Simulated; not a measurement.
Single-point calculation, with input and output: C₄H₁₀S (charge +1)

System: C₄H₁₀S, charge +1, multiplicity 2.
Method: HF/3-21G, UHF.

The geometry is that of the parent species in another charge or spin state. The geometry comes from this level: PBE0-D4/def2-TZVP.

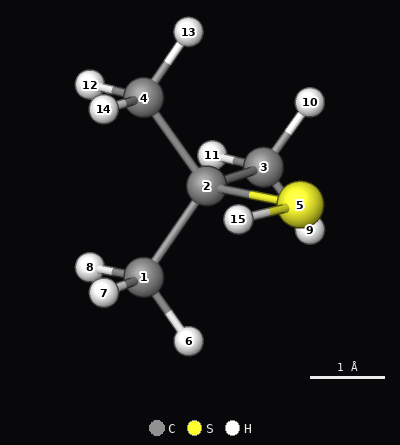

**Figure 1.** The structure (ball-and-stick view, seen at an oblique angle; atoms are numbered from 1 in the order of the input). Bond lengths as drawn: C–C 1.52 Å, C–H 1.09 to 1.10 Å, C–S 1.84 Å and H–S 1.34 Å.

**Summary**

- outcome: converged
- total energy: −551.690688 hartree
- basis functions: 69
- ⟨S²⟩: 0.758
- SCF solution under orbital rotations: stable
- HOMO (either spin): −17.97 eV
- LUMO (either spin): −6.82 eV
- hardware: 1 thread of Arm Neoverse V1, 24 GiB of memory available, shared host
- wall time: 2 s
- peak memory: 0.23 GiB

**Input file**
```yaml
crystal:
  periodic: [false, false, false]
  atoms:
    - {symbol: C, position_ang: [-1.294560, 0.271770, 0.558460]}
    - {symbol: C, position_ang: [0.117550, 0.180400, -0.000410]}
    - {symbol: C, position_ang: [1.065180, -0.394480, 1.045110]}
    - {symbol: C, position_ang: [0.142770, -0.669650, -1.261950]}
    - {symbol: S, position_ang: [0.763880, 1.861190, -0.359340]}
    - {symbol: H, position_ang: [-1.320920, 0.889740, 1.457310]}
    - {symbol: H, position_ang: [-1.980960, 0.705210, -0.172720]}
    - {symbol: H, position_ang: [-1.662210, -0.728010, 0.812930]}
    - {symbol: H, position_ang: [1.069950, 0.214040, 1.952100]}
    - {symbol: H, position_ang: [2.086870, -0.453240, 0.663460]}
    - {symbol: H, position_ang: [0.743520, -1.404280, 1.314200]}
    - {symbol: H, position_ang: [-0.201170, -1.684750, -1.036700]}
    - {symbol: H, position_ang: [1.151250, -0.729060, -1.674200]}
    - {symbol: H, position_ang: [-0.514930, -0.255640, -2.029860]}
    - {symbol: H, position_ang: [-0.166220, 2.196760, -1.268390]}
basis:
  gaussian: {orbitals: 3-21G.json}
total_charge: 1
magnetization: {spin_polarized: true, initial_magnetization: 1}
hamiltonian: {xc: hf}
accuracy: high
output: {orbitals: {seedname: orbitals}}
```

Command:
```bash
dft run run.yaml --threads 1 --pin off --max-ram 3480MiB --events-out events.jsonl --progress --plain --runs-dir runs
```

**Output**
```
Functional definition: HF
  name "HF"
  exchange = exact_x
  correlation = 0
1727 factors; integrals over basis functions are off by at most 4.0e-9 eV
mean field evaluation 1: about -15007.9709 eV, gradient 2.6e1 eV
mean field evaluation 2: about -15008.5350 eV, gradient 2.6e1 eV
mean field evaluation 4: about -15012.2031 eV, gradient 2.4e0 eV
mean field evaluation 8: about -15012.2677 eV, gradient 1.5e-1 eV
mean field evaluation 16: about -15012.2684 eV, gradient 8.7e-8 eV
mean field -15012.26840887 eV, -551.6906883451 hartree, gradient 8.7e-8 eV, S^2 0.758464; 0 other end points of the search recorded, 0 dependent functions left out
reference -15012.26840887 eV, -551.6906883451 hartree; 25, 24 occupied and 44, 45 virtual orbitals, 1727 factors
Total energy: -15012.26840887 eV, -551.6906883451 hartree
```
